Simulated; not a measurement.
# Where the states of amorphous SiO₁.₈ lie

Amorphous SiO₁.₈. The cell has 101 atoms. It was melted and quenched with a classical force field, then relaxed with the functional used here. A PBE calculation by the program (a plane-wave cutoff of 420 eV and the Γ point alone). The curves show what each element contributes.

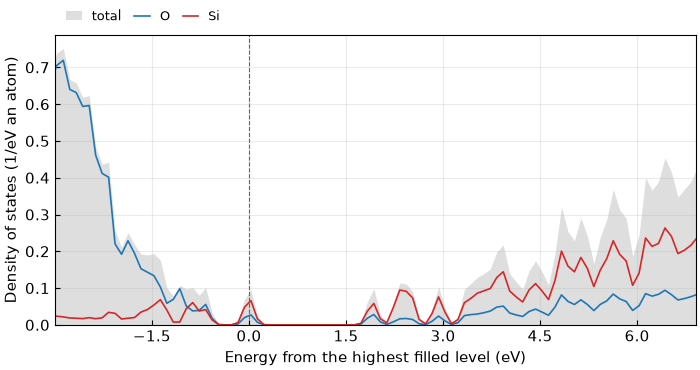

Filled and empty levels are 1.9 eV apart. Only the Γ point was run; other k-points may narrow this a little. The uppermost 1.5 eV of filled states are mostly O p (about 55 %), then Si s (25 %) and Si p (20 %). Above the gap the curves fall short of the total, since atomic orbitals describe the empty states only in part. PBE as a rule gives too small a gap. This cell is one sample of the disorder; single levels at the edges of the gap, and with them its width, differ from sample to sample.

Cost of the run (SCF and DOS, PBE, Si36O65, 101 atoms, k-mesh 1×1×1, cutoff 420 eV): 23 s of wall time on 4 threads of Arm Neoverse V2, shared host.
